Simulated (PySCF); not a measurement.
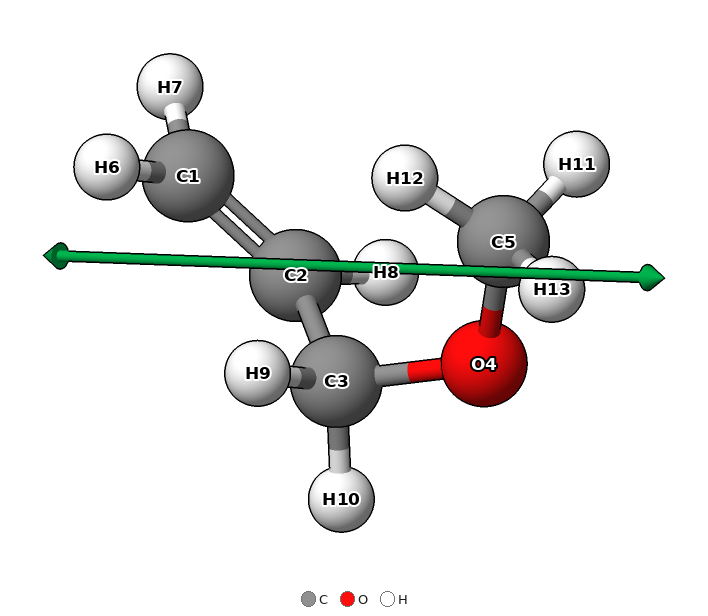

The double arrow shows the direction of the transition dipole to excited singlet state 4 (its length means nothing). Geometry: a frame of a GFN2-xTB molecular-dynamics simulation, not a minimum. Properties computed with TDDFT PBE0/def2-SVPD, vertical, gas phase, core orbitals frozen in the response (PySCF 2.14.0).

> How is the transition polarised?

Close to the long direction C1···C5.

> Where does the transition lie, and how strong is it?

7.63 eV (162 nm), oscillator strength 0.050, mainly HOMO−1 → LUMO+1 (weight 0.79); transition dipole 1.31 D.

Timing: the TDDFT PBE0/def2-SVPD run behind this (13 atoms in its input) took 6.3 s (wall time) on one thread of AMD EPYC 9R45, with a peak memory of 0.73 GiB. The host was shared, so the time is rough.
